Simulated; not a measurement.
# Stretching the linear Ca chain, part 3 of 3

Aim: how do moment and conductance of the linear Ca chain follow its length?

DFT PBE, plane waves, PAW; relaxation of a chain's period (the session's first sound run).

So far, conductance of the lead as this run defines it (G₀): step 3 (At a set period, period over the relaxed period 0.88 …) 1.23; step 5 (period over the relaxed period 0.96, k-mesh 1×1×21) 0.848; step 6 (period over the relaxed period 1, k-mesh 1×1×20) 0.101; step 7 (period over the relaxed period 1.04, k-mesh 1×1×19) 0.0136; step 8 (period over the relaxed period 1.08, k-mesh 1×1×19) 0.00171.

## Step 10: The chain at a fixed length, period over the relaxed period 1.2, k-mesh 1×1×17

Level of this step: DFT PBE, plane waves, PAW; channels and complex bands of a perfect chain.

The period is set to 1.2 times the relaxed one: longer bonds narrow the bands.

The cell differs from the one that the last finished run ended in (c 4.585 → 4.869 Å).

The input, input.yaml:

```yaml
crystal:
  lattice:
    - [7.5, 0.0, 0.0]
    - [0.0, 7.5, 0.0]
    - [0.0, 0.0, 4.8688135652]
  atoms:
    - { symbol: Ca, position: [0.5, 0.5, 0.0], spin: 0.5 }
magnetization:
  spin_polarized: true
kpoints:
  mp_grid: { grid: [1, 1, 17] }
scf:
  occupations: { method: fermi_dirac, width: 0.05 }
hamiltonian:
  xc: pbe
output:
  transmission:
    e_range: [-2, 2]
    de: 0.035
    kmesh: [1, 1]
    reduced_basis: true
    leads: [[0, 0]]
  stress: true
```

Started as:

```console
> dft run input.yaml --threads 4 --pin off --max-ram 8192MiB --backend cpu --events-out ev --progress --plain --runs-dir out
```

Numbers of over 12 decimals in the logs are rounded to 6 here.

The program printed:

```text
[...]
Crystal: 1 atoms, lattice volume = 273.871 Å³
Basis set: ecut = 420 eV, 5337 PW (Γ)
Bands: 10, of which v1, the nominal top of the filled ones, is band 5 counted from 1 (4 counted from 0)
Symmetry: 16 space group operations
[...]
k-points: 9 of 17
[...]
Starting moments: Σ|m| = 0.5 μB on 1 of 1 site
[...]
--- Transmission ---
  basis      : 497 plane waves across, 6 finite elements along
  points     : 1, standing for a mesh of 1 x 1
[...]
crystal 0  : Ca1, at the sites [0, 0], period 4.8688 Å: whole cells are its period
[...]
filled         : 0.1 meV over the level at which it is neutral
    channels       : 0.000000e0 up, 0.000000e0 down
[...]
slowest decay  : 0.0858 /Å at (0.0000, 0.0000)
[key lines of the parts left out:]
SCF converged after 12 iterations
Magnetization: -0.0000 μB (5.0000 up, 5.0000 down)
Free energy (F): -1815.400938 eV
Fermi energy:    -1.463489 eV
P = ⅓ Tr σ = -0.5033 GPa (-5.033 kbar)
```

Elapsed: 51 s, on 4 threads of Arm Neoverse V2, shared host; peak memory 0.47 GiB.

At the computed energy nearest the Fermi level there are 0 spin-up and 0 spin-down channels, and the thermal average gives 2.4e-6 G₀. The change of length costs 0.098 eV a cell and leaves no moment.

Between step 3 and this run (period over the relaxed period 1.2 and k-mesh 1×1×17) the value for the conductance of the lead as this run defines it moves from 1.23 G₀ to 2.4e-6 G₀ (-100 %).

## Step 11: At a set period, period over the relaxed period 1.3, k-mesh 1×1×16

The period is set to 1.3 times the relaxed one: longer bonds narrow the bands.

The cell differs from the one that the last finished run ended in (c 4.869 → 5.275 Å).

Edit input.yaml of step 10 so:

```diff
@@ -4,3 +4,3 @@
     - [0.0, 7.5, 0.0]
-    - [0.0, 0.0, 4.8688135652]
+    - [0.0, 0.0, 5.274548029]
   atoms:
@@ -10,3 +10,3 @@
 kpoints:
-  mp_grid: { grid: [1, 1, 17] }
+  mp_grid: { grid: [1, 1, 16] }
 scf:
```

The program printed:

```text
[...]
Crystal: 1 atoms, lattice volume = 296.693 Å³
Basis set: ecut = 420 eV, 5801 PW (Γ)
Bands: 10, of which v1, the nominal top of the filled ones, is band 5 counted from 1 (4 counted from 0)
Symmetry: 16 space group operations
[...]
k-points: 9 of 16
[...]
Starting moments: Σ|m| = 0.5 μB on 1 of 1 site
[...]
--- Transmission ---
  basis      : 497 plane waves across, 7 finite elements along
  points     : 1, standing for a mesh of 1 x 1
[...]
crystal 0  : Ca1, at the sites [0, 0], period 5.2745 Å: whole cells are its period
[...]
filled         : 0.2 meV under the level at which it is neutral
    channels       : 0.000000e0 up, 0.000000e0 down
[...]
slowest decay  : 0.1225 /Å at (0.0000, 0.0000)
[key lines of the parts left out:]
SCF converged after 12 iterations
Magnetization: -0.0000 μB (5.0000 up, 5.0000 down)
Free energy (F): -1815.341767 eV
Fermi energy:    -1.649626 eV
P = ⅓ Tr σ = -0.4525 GPa (-4.525 kbar)
```

Wall time 59 s (4 threads); peak memory 0.45 GiB; 3.3 min of CPU time.

At the computed energy nearest the Fermi level there are 0 spin-up and 0 spin-down channels, and the thermal average gives 1.2e-8 G₀. The change of length costs 0.157 eV a cell and leaves no moment.

## Step 12: Comparing the runs

Times are for 4 threads of Arm Neoverse V2, shared host. The series side by side:

```csv
no.,period over the relaxed period,conductance of the lead as this run defines it (G₀),absolute moment (μB),energy at zero smearing less the lowest (eV),time,memory (GiB)
1,0.88,1.232,5.56e-4,0.1071,26 s,0.44
2,0.92,1.064,0,0.04307,25 s,0.44
3,0.96,0.8475,0,0.01108,59 s,0.58
4,1,0.1006,0,0,51 s,0.5
5,1.04,0.01358,0,0.002869,57 s,0.49
6,1.08,0.001709,0,0.02053,58 s,0.47
7,1.13,1.14e-4,0,0.05118,51 s,0.47
8,1.2,2.43e-6,0,0.09788,51 s,0.47
9,1.3,1.16e-8,0,0.1570,59 s,0.45
```

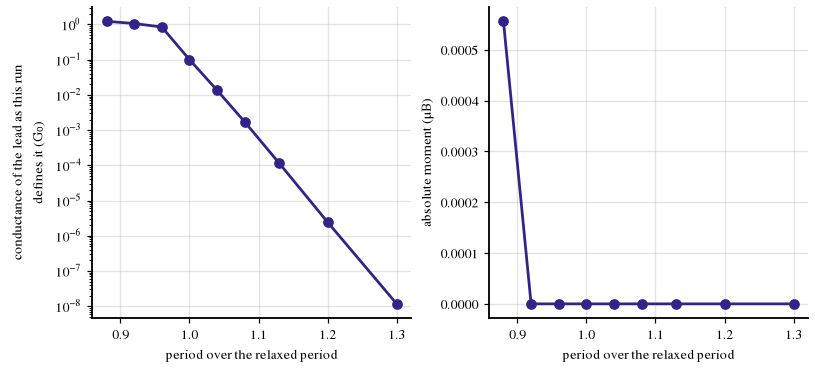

The series as plots.

## Step 13: A repeat with changed settings

This step: DFT PBE, plane waves, PAW; channels and complex bands of a perfect chain; changed: output.transmission.kpoints = [[0, 0]], output.transmission.kmesh = [4, 4], scf.max_iter = 80.

The input of the run at the relaxed period is made doubtful on purpose.

The input, input.yaml:

```yaml
crystal:
  lattice:
    - [7.5, 0.0, 0.0]
    - [0.0, 7.5, 0.0]
    - [0.0, 0.0, 4.0573446377]
  atoms:
    - { symbol: Ca, position: [0.5, 0.5, 0.0], spin: 0.5 }
magnetization:
  spin_polarized: true
kpoints:
  mp_grid: { grid: [1, 1, 20] }
scf:
  occupations: { method: fermi_dirac, width: 0.05 }
  max_iter: 80
hamiltonian:
  xc: pbe
output:
  transmission:
    e_range: [-2, 2]
    de: 0.035
    kmesh: [4, 4]
    reduced_basis: true
    leads: [[0, 0]]
    kpoints: [[0, 0]]
  stress: true
```

The program printed:

```text
Error: inconsistent input (output.transmission.kmesh, output.transmission.kpoints): both name the wavevectors across the current: give one
```

Run time: 0.03 s. Hardware: 4 threads; peak memory 0.06 GiB.

The input was rejected at the start.

The program's message: “Error: inconsistent input (output.transmission.kmesh, output.transmission.kpoints): both name the wavevectors across the current: give one”

The change that led to it: output.transmission.kpoints = [[0, 0]] and output.transmission.kmesh = [4, 4].

## Step 14: Outcome

| Property | Result |
| --- | --- |
| relaxed cell length | 4.057 Å |
| conductance at period × 0.88 | 1.23 G₀ |
| conductance at period × 1.0 | 0.101 G₀ |
| conductance at period × 1.13 | 1.1e-4 G₀ |
| conductance at period × 1.3 | 1.2e-8 G₀ |
| absolute moment at period × 0.88 | 5.6e-4 μB |
| absolute moment at period × 1.0 | 0 μB |
| absolute moment at period × 1.3 | 0 μB |

What this shows: No moment survives at any length. The conductance goes from 1.23 G₀ at the shortest period to 1.2e-8 G₀ at the longest, as band edges move through the Fermi level. Transport is coherent and elastic here: the atoms are frozen, so scattering by vibrations plays no part. The box is narrow for bonds this long, so the chain feels its sideways images. One term of the program's error estimate for a conductance, of a junction or of the perfect wire, reaches 40 % in this session. Conductances of a perfect chain off the multiples of half a G0 come from band edges within the thermal window; the square box also splits pairs of bands that an isolated chain keeps degenerate, which moves such edges. The lead's cell of one atom keeps the chain straight and evenly spaced; a zigzag or dimerised form may lie lower.

[Logs are printed without paths, hosts, clocks, repeated set-up lines and the standing remarks that a program may print on its own settings, such as how far it seeks lower states.]

[Hosts, paths, dates, database ids (printed as entryN), source tags and the programs' standing remarks are cut or masked in the printed files.]
